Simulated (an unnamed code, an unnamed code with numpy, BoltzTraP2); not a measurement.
# What limits the mobility in KScS2 (invented, CuAu-ordered zincblende type)

Aim: how strongly do carriers in KScS2 (invented, CuAu-ordered zincblende type) couple to the lattice, and what mobility can be expected? The cell was relaxed beforehand at this level; its volume lies 14.3 % under that of the starting entry.

Calculated with the unnamed code; DFT PBE, scalar-relativistic, plane waves, PAW.

## (1) Starting point

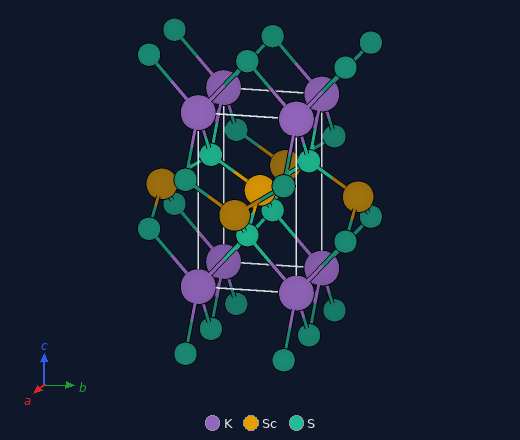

The starting structure, seen slightly off an axis (potassium purple, scandium orange, sulfur teal). Some periodic images of atoms are drawn too.

## (2) Tight relaxation

The runs that follow take small differences, which need a base closer to rest than an ordinary relaxation gives.

input.yaml reads:

```yaml
crystal:
  lattice:
    - [4.1219350788, 0.0, 0.0]
    - [0.0, 4.1219350788, 0.0]
    - [0.0, 0.0, 7.3142682879]
  atoms:
    - { symbol: K, position: [0.0, 0.0, 0.0] }
    - { symbol: Sc, position: [0.5, 0.5, 0.5] }
    - { symbol: S, position: [0.0, 0.5, 0.3140865899] }
    - { symbol: S, position: [0.5, 0.0, 0.6859134101] }
kpoints:
  mp_grid: { grid: [6, 6, 4] }
hamiltonian:
  xc: pbe
scf:
  occupations: { method: fixed }
output:
  forces: true
  stress: true
  eigenvalues: true
  write_density: true
  write_potential: true
  elf: true
  volumetric_format: npy
relax:
  adjacent_minimum: "off"
  f_tol: 0.001
  max_steps: 60
  cell: { stress_tol: 0.01 }
```

Command:

```bash
$ dft run input.yaml --threads 2 --pin off --max-ram 5120MiB --backend cpu --events-out ev --progress --plain --runs-dir out
```

Numbers of over 12 decimals in the logs are rounded to 6 here.

The program printed:

```text
Engine: dft, x86_64-unknown-linux-gnu
Pseudopotentials: kind: paw
Pseudopotential: K, paw, valence charge 9, recommended cutoff 420 eV (normal), K.paw
Pseudopotential: Sc, paw, valence charge 11, recommended cutoff 420 eV (normal), Sc.paw
Pseudopotential: S, paw, valence charge 6, recommended cutoff 420 eV (normal), S.paw
Functional definition: PBE
  parameter kappa = 0.804
[...]
F+E_penalty+E_count = -5483.95266802 eV   max|allowed force component| = 7.281e-5 eV/Å   (the final SCF, on the basis selected at the relaxed cell)
  cell:  # Å, volume = 124.1824 Å³
    - [4.118840, 0, -3.4710865988790094e-19]
    - [0, 4.118840, 0]
    - [-6.159354320089541e-19, 0, 7.319984]
  atoms:
    - { symbol: K, position: [0, 0, 0] }
    - { symbol: Sc, position: [0.5, 0.5, 0.500000] }
    - { symbol: S, position: [0, 0.5, 0.314013] }
    - { symbol: S, position: [0.5, 0, 0.685987] }
[key lines of the parts left out:]
SCF converged after 6 iterations
Free energy (F): -5483.952668 eV
Fermi energy:    2.829807 eV
P = ⅓ Tr σ = 0.0012 GPa (0.012 kbar)
```

Run time: 14 s. Hardware: 2 threads of Intel Xeon Platinum 8488C (Sapphire Rapids), shared host; peak memory 0.45 GiB; 27 s of CPU time.

Little changed from the start: no atom moved by 0.005 Å and no cell edge by 0.1 %.

Numbers from this step:

```
free energy                         : -5483.9527 eV
pressure                            : 0.001169 GPa
energy per atom                     : -1370.9882 eV
volume per atom                     : 31.05 Å³
VBM k                               : 0, 0, 0
CBM k                               : -0.5, -0.5, -0.5
gap on the ground-state mesh        : 2.618 eV
direct gap on the ground-state mesh : 2.829 eV
```

## (3) Effective masses

The curvature is taken from levels at small steps around each extremum, in 13 directions and at two step lengths.

input.yaml reads:

```yaml
crystal:
  lattice:
    - [4.118840177, 0.0, 0.0]
    - [0.0, 4.118840177, 0.0]
    - [0.0, 0.0, 7.3199842285]
  atoms:
    - { symbol: K, position: [0.0, 0.0, 0.0] }
    - { symbol: Sc, position: [0.5, 0.5, 0.5] }
    - { symbol: S, position: [0.0, 0.5, 0.3140126202] }
    - { symbol: S, position: [0.5, 0.0, 0.6859873798] }
kpoints:
  mp_grid: { grid: [6, 6, 4] }
hamiltonian:
  xc: pbe
scf:
  occupations: { method: gaussian, width: 0.01 }
  n_extra_bands: 10
output:
  eigenvalues: true
  eigenstates:
    kpoints:
      - [-0.5, -0.5, -0.5]
      - [-0.49475573, -0.5, -0.5]
      - [-0.5, -0.49475573, -0.5]
      - [-0.5, -0.5, -0.490679907]
      - [-0.496291741, -0.496291741, -0.5]
      - [-0.496291741, -0.503708259, -0.5]
      - [-0.496291741, -0.5, -0.493409699]
      - [-0.496291741, -0.5, -0.506590301]
      [... 204 more points cut here ...]
checkpoint:
  read: start.run
  write: ck
  compress: false
  write_wavefunctions: false
  write_every: 100000
```

The program printed:

```text
Warning: checkpoint.read: basis.xc_grid differs: saved 2, current 1 (points along each axis for each point of the dense box; where the key is left out runs that use forces, runs that use the stress, dielectric runs by a finite field, finite-displacement phonons, runs of phonons.displacement_patterns under a GGA or a meta-GGA, phonons by method: dfpt, dielectric runs by the response, runs on support functions, runs on [...]
[...]
--- Band table (eV; the first three rows and the last of 30) ---
  k-point 0: bands = [... 12 lower, 1.5212, 1.6006, 2.8298, 2.8298, 6.0428, 6.1208, 6.2028, 6.6829, ... 6 higher]
  k-point 1: bands = [... 12 lower, 1.5249, 1.5249, 2.8207, 2.8207, 5.9607, 6.2034, 6.2597, 7.0321, ... 6 higher]
  k-point 2: bands = [... 12 lower, 1.5287, 1.5287, 2.8115, 2.8115, 5.9168, 6.2041, 6.3930, 7.5157, ... 6 higher]
  k-point 29: bands = [... 12 lower, 1.3772, 2.1525, 2.1525, 2.3393, 5.4480, 5.4480, 6.2634, 6.2693, ... 6 higher]
[key lines of the parts left out:]
SCF converged after 2 iterations
Free energy (F): -5483.952785 eV
Fermi energy:    4.138927 eV
```

The job ended after 15 s (2 threads; peak memory 0.62 GiB).

Numbers from this step:

```yaml
free_energy: -5483.9528 eV
gap: 2.618 eV
least_direct_gap_at_the_extrema: 2.829 eV
```

Principal masses from central differences at 0.008 and 0.03 1/Å; none where several bands meet, where no mass tensor could be fitted or where the gap at the point is too small for a parabola. Band extrema:

```
      band  point    k1    k2    k3  valleys in the zone  degeneracy  E - E_VBM (eV)  direct gap there (eV)  m1 (m_e)  m2 (m_e)  m3 (m_e)  DOS mass of one valley (m_e)  conductivity mass (m_e)  non-parabolicity (1/eV)
conduction      A  -0.5  -0.5  -0.5                    1           2           2.618                  3.109         -         -         -                             -                        -                        -
conduction      Z     0     0  -0.5                    1           1           3.087                  3.105       4.3      4.86      4.86                          4.66                     4.66                        -
   valence      Γ     0     0     0                    1           2               0                  3.213         -         -         -                             -                        -                        -
   valence      M  -0.5  -0.5     0                    1           1         -0.1981                  2.829      1.05      13.6      13.6                          5.79                     2.72                        -
```

The refined gap is 2.618 eV, within a few meV of the value on the ground-state mesh.

## (4) Deformation potentials

Levels of different cells share no zero. Differences between bands need none; single edges are taken against the potential at the nuclei and a deep semicore band.

This step: DFT PBE, scalar-relativistic, plane waves, PAW (unnamed code with numpy post-processing).

This step gave:

```yaml
modulus_for_uniform_scaling_voigt: 31.5 GPa
conduction_volume_potential: 2.103 eV, from the deepest semicore band
valence_volume_potential: 2.63 eV, from the deepest semicore band
longitudinal_constants: 50.4, 50.4, 55.9 GPa, along x, y and z of the run's Cartesian frame, ions relaxed
effective_acoustic_potentials: 2.21, 3.89 eV, electrons and holes, as the scattering model takes them: the volume part, with a shear part where a uniaxial potential or b and d were obtained; below cubic symmetry the r.m.s. over the strain directions that were run, each counted once
bulk_modulus: 30.6 GPa
volume_deformation_potential_of_the_gap: -0.527 eV, dE_gap/dlnV
pressure_coefficient_of_the_gap: 11.8 meV/GPa
```

Central differences at +-0.005; hydro per unit volume strain; mean over a degenerate set; potential at the nuclei: smooth potential under a Gaussian of 0.2 Å, mean over atoms; neither reference gives absolute potentials. Deformation, by row:

```
strain        band  point  kx (Å⁻¹)  ky (Å⁻¹)  kz (Å⁻¹)  dE/d(strain), from the electrostatic potential at the nuclei (eV)  the same from the deepest semicore band (eV)  lowest branch less the mean (eV)  highest branch less the mean (eV)
 hydro  conduction      A    -0.763    -0.763    -0.429                                                               1.47                                         2.103                                 0                                  0
 hydro  conduction      Z         0         0    -0.429                                                              1.016                                          1.65                                 -                                  -
 hydro     valence      Γ         0         0         0                                                              1.997                                          2.63                                 0                                  0
    xx  conduction      A    -0.763    -0.763    -0.429                                                              0.665                                         1.922                            -0.487                              0.487
    xx  conduction      Z         0         0    -0.429                                                               0.53                                         1.787                                 -                                  -
    xx     valence      Γ         0         0         0                                                              0.846                                         2.103                            -3.574                              3.574
    zz  conduction      A    -0.763    -0.763    -0.429                                                              3.085                                         2.413                                 0                                  0
    zz  conduction      Z         0         0    -0.429                                                              2.036                                         1.364                                 -                                  -
    zz     valence      Γ         0         0         0                                                              4.291                                          3.62                                 0                                  0
```

One per cent more volume, by uniform scaling, moves the gap of 2.62 eV by -5 meV.

## (5) Zone-centre phonons and dielectric response

Polar scattering is set by the two dielectric constants and the longitudinal optical modes, which linear response at the zone centre gives.

This step: DFT PBE, scalar-relativistic, plane waves, PAW (unnamed code).

input.yaml, the sections that differ from step 3:

```yaml
scf:
  occupations: { method: fixed }
output:
  eigenvalues: true
phonons:
  method: dfpt
  dielectric: true
  rigid_motions: translations
# crystal, kpoints, hamiltonian: as in step 3
# checkpoint: removed
```

The program printed:

```text
[...]
Crystal: 4 atoms, lattice volume = 124.182 Å³
Basis set: ecut = 420 eV, 2401 PW (Γ), exchange–correlation on 60×60×100 points (8 copies of the dense FFT grid, shifted against one another)
Bands: 20, of which v1, the nominal top of the filled ones, is band 16 counted from 1 (15 counted from 0)
Symmetry: 8 space group operations
k-points: 76 of 144 (irreducible under 1 space group operation, time reversal used)
[...]
optical modes at Γ + LO–TO along q̂ = [1.0000, 0.0000, 0.0000]:
      ω (cm⁻¹)  modes    IR ((D/Å)²/amu)
[...]
optical modes at Γ + LO–TO along q̂ = [0.0000, 1.0000, 0.0000]:
      ω (cm⁻¹)  modes    IR ((D/Å)²/amu)
[...]
optical modes at Γ + LO–TO along q̂ = [0.0000, 0.0000, 1.0000]:
      ω (cm⁻¹)  modes    IR ((D/Å)²/amu)
[...]
196.93      1             1.5052
        262.09      1             0.0000
        302.00      2            29.7456
        373.58      1             4.4239
[key lines of the parts left out:]
SCF converged after 8 iterations
Free energy (F): -5483.952668 eV
Fermi energy:    2.829809 eV
```

The job ended after 67 s (2 threads; peak memory 1.2 GiB).

This step gave:

```
free energy : -5483.9527 eV
point group : -42m
```

ε∞:

```
4.12 0.00 0.00
0.00 4.12 0.00
0.00 0.00 3.23
```

ε₀ (ions relaxed, fixed cell):

```
8.10 0.00 0.00
0.00 8.10 0.00
0.00 0.00 5.17
```

Born charge (rows field, columns displacement) (e), principal values of the symmetric part by kind of site:

```
atom  atoms with these values    low  middle   high   mean
  K1                        1   0.94    0.94   1.67   1.18
 Sc2                        1   1.36    3.49   3.49   2.78
  S3                        2  -3.40   -1.52  -1.02  -1.98
```

In full for Sc2:

```
3.49 0.00 0.00
0.00 3.49 0.00
0.00 0.00 1.36
```

Transverse modes. Infrared lines, with heights relative to the strongest:

```
position (cm⁻¹)  label  IR intensity ((D/A)^2/amu), degenerate modes summed, relative
             69      E                                                            1.0
            148      E                                                            5.6
            169     B2                                                            7.9
            262     A1                                                            0.0
            302      E                                                            100
            344     B2                                                             12
```

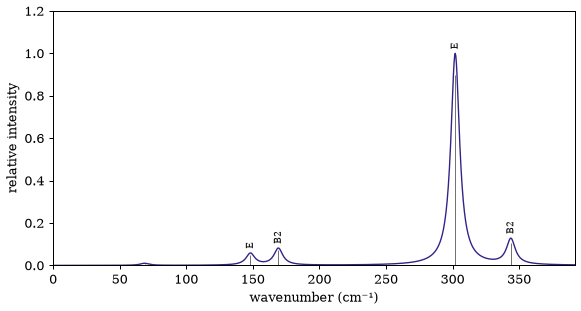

The infrared spectrum, broadened with Lorentzians of width 8 cm⁻¹; bars mark the lines.

No LO-TO term; unit eigenvectors of the mass-weighted matrix. Modes at Γ, with each element's share of the kinetic energy:

```
mode  frequency (cm⁻¹)  symmetry  K %  Sc %  S %
   1               0.0         -   26    30   43
   2               0.0         -   26    30   43
   3               0.0         -   26    30   43
   4              68.7         E   48    23   29
   5              68.7         E   48    23   29
   6             148.2         E   26     1   73
   7             148.2         E   26     1   73
   8             169.2        B2   74    10   17
   9             262.1        A1    0     0  100
  10             302.0         E    0    45   55
  11             302.0         E    0    45   55
  12             343.8        B2    0    60   40
```

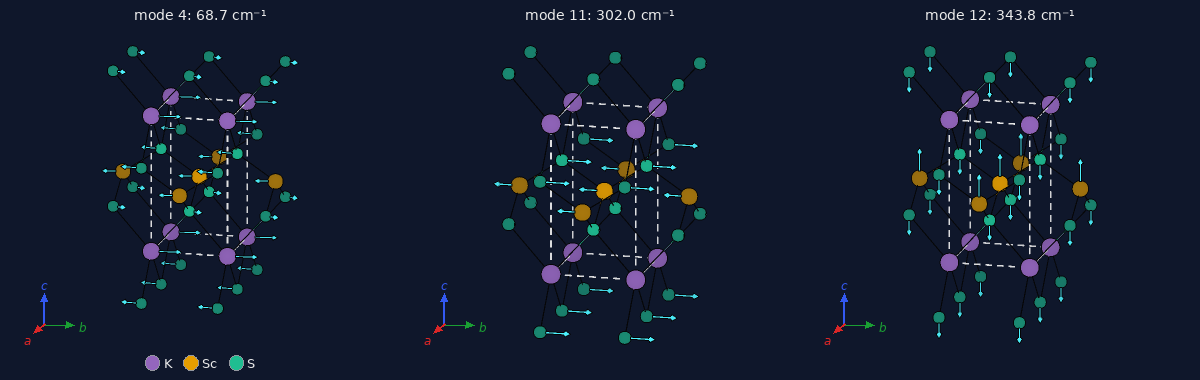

Displacement patterns of modes 4, 11 and 12 at Γ; arrows are exaggerated. Some periodic images of atoms are drawn too.

The ions raise the dielectric constant from 3.83 to 7.12, as means over the axes. At Γ itself the modes leave out the LO-TO term; with it the longitudinal polar modes lie above their transverse partners.

## (6) Polaron and mobility models

The masses and dielectric data now enter closed formulas: Feynman's polaron for polar coupling.

This step: DFT PBE, scalar-relativistic, plane waves, PAW (unnamed code with numpy post-processing).

Isotropic Froehlich model, one effective LO mode; binding, v, w, mass and radius near 0 K, while the mobility takes v and w at 300 K. Polarons, by row:

```
 carrier  Froehlich alpha  alpha hw (meV)  Feynman binding energy (meV)     v     w  model mass v²/w² (band masses)  radius (Å)  Hellwarth mobility at 300 K (cm²/Vs)
electron             4.61             195                           212  3.85  2.17                            3.15        4.77                                 0.996
    hole             5.61             237                           264  4.39  1.92                            5.22        3.38                                  0.35
```

Polar modes alone. Electron mobility, Hellwarth polaron against temperature:

```
temperature (K)  electron mobility, Hellwarth polaron (cm²/Vs)
            100                                           12.7
            150                                           3.33
            200                                           1.76
            300                                          0.996
            400                                          0.789
            500                                            0.7
            700                                          0.619
```

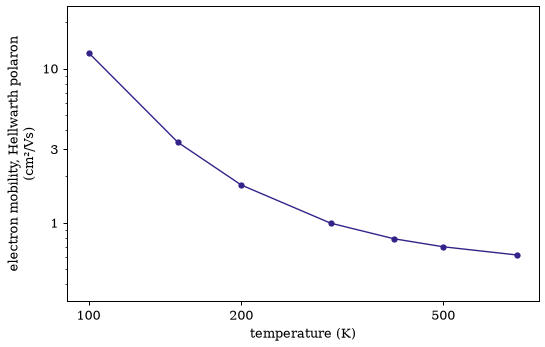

Electron mobility, Hellwarth polaron against temperature.

Polar modes alone. Hole mobility, Hellwarth polaron against temperature:

```
temperature (K)  hole mobility, Hellwarth polaron (cm²/Vs)
            100                                       4.94
            150                                       1.25
            200                                      0.635
            300                                       0.35
            400                                      0.282
            500                                      0.256
            700                                      0.236
```

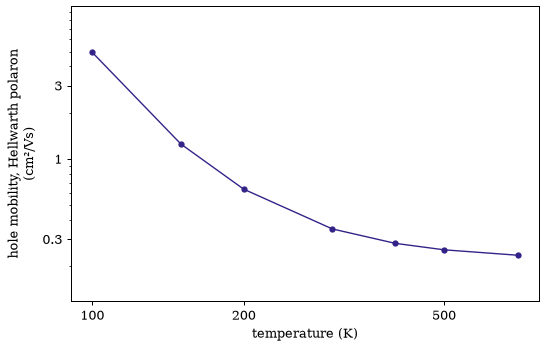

Hole mobility, Hellwarth polaron against temperature.

Formulas: α = (e²/4πε₀ħ)(1/ε∞ − 1/ε₀)√(m/2ħω) with the density-of-states mass of one valley; Feynman's variational v and w at temperature (Ōsaka), with Hellwarth's mobility on the conductivity mass; acoustic rate ∝ D² kT g(E)/C; Brooks–Herring impurities; elastic rates added at each energy, and the polar term solved with its in-scattering on Rode's ladder of energies E ± ħω; hydrogenic level 13.6 eV · m/ε₀² on the conductivity mass.

The models took:

| Quantity | Value |
| --- | --- |
| masses from | DFT PBE, scalar-relativistic, plane waves, PAW  |
| coupling from | DFT PBE, scalar-relativistic, plane waves, PAW  |
| ε∞ | 3.826  |
| ε static | 7.122  |
| LO energy | 42.29 meV, effective (Hellwarth-Biaggio B) |
| longitudinal modulus | 52.2 GPa |
| potential reference | deepest semicore band  |
| electron DOS mass | 4.52 m_e, one valley and band |
| electron conductivity mass | 2.67 m_e |
| electron valleys or bands | 2  |
| hole DOS mass | 6.68 m_e, one valley and band |
| hole conductivity mass | 4.57 m_e |
| hole valleys or bands | 2  |

## (7) Results

```
electron polaron : α = 4.61, binding 212 meV, Hellwarth mobility (polar modes) 0.996 cm²/Vs at 300 K
hole polaron     : α = 5.61, binding 264 meV, Hellwarth mobility (polar modes) 0.35 cm²/Vs at 300 K
```

In words: Both carriers couple with intermediate strength. No relaxation-time mobility is given for the electron: its polar coupling is too strong for a scattering picture. No relaxation-time mobility is given for the hole: its polar coupling is too strong for a scattering picture. The continuum model cannot tell whether a carrier traps itself on a few atoms, as holes do in many halides and oxides. The polaron radius of the electron and hole lies under the size of the cell, where the continuum picture fails. The pressure coefficient in the table follows from the strain along each axis, since pressure strains this cell unevenly. These are closed-form models on parabolic, isotropic bands, good for trends. They leave out intervalley, optical deformation and piezoelectric scattering, so where polar coupling is weak the mobilities can be several times too high, for holes up to ten times. Semilocal functionals usually give gaps that are too small, and light masses that are too light along with them. The structure was built on a prototype and is not known to exist; its stability against other structures was not tested. Below cubic symmetry pressure strains the axes unequally, so the pressure coefficient is built from the potentials along the axes and differs from −a/B.

[Launcher and loader lines and one remark on files are left out of these logs.]

[Logs are printed without paths, hosts, clocks, repeated set-up lines and the standing remarks that a program may print on its own settings, such as how far it seeks lower states.]

[Hosts, paths, dates, database ids (printed as entryN), source tags and the programs' standing remarks are cut or masked in the printed files.]
